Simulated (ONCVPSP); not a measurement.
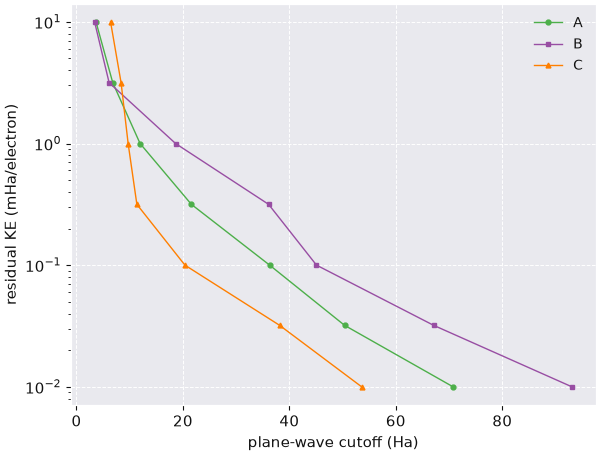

The residual kinetic energy of the 6p wave for 3 variants of one potential.

Base settings:

Protactinium, optimised norm-conserving Vanderbilt (ONCV), made with ONCVPSP 4.0.1 (LDA (Perdew-Wang 92), scalar-relativistic). Core [Xe] 4f14 5d10, reference 5f2 6s2 6p6 6d2 7s1. Waves: 6s+7s: rc 2.10 bohr, ncon 4, nbas 9, qcut 4.9 1/bohr, 2 projectors; 6p: rc 2.05 bohr, ncon 3, nbas 7, qcut 3.2 1/bohr, 2 projectors, debl 0.8 Ha; 6d: rc 4.00 bohr, ncon 4, nbas 9, qcut 4.5 1/bohr, 2 projectors, debl 3.5 Ha; 5f: rc 1.70 bohr, ncon 5, nbas 10, qcut 10.3 1/bohr, local. Local part: the f channel. Core correction: Teter function, fcfact 2.5, rcfact 1.65.

### The variants differ in the qcut of the p channel: 1.90 1/bohr, 2.60 1/bohr, 4.80 1/bohr. Which curve belongs to which value?

A: 1.90 1/bohr; B: 2.60 1/bohr; C: 4.80 1/bohr.

Of the 4 potentials behind this page, the base run counted, 4 are unsound (ghost states, missed reference levels or an overlap that isn't positive definite).

Run times: 4 timed runs behind this needed 6.3 to 6.4 s of wall time each, on one thread (processor not recorded).
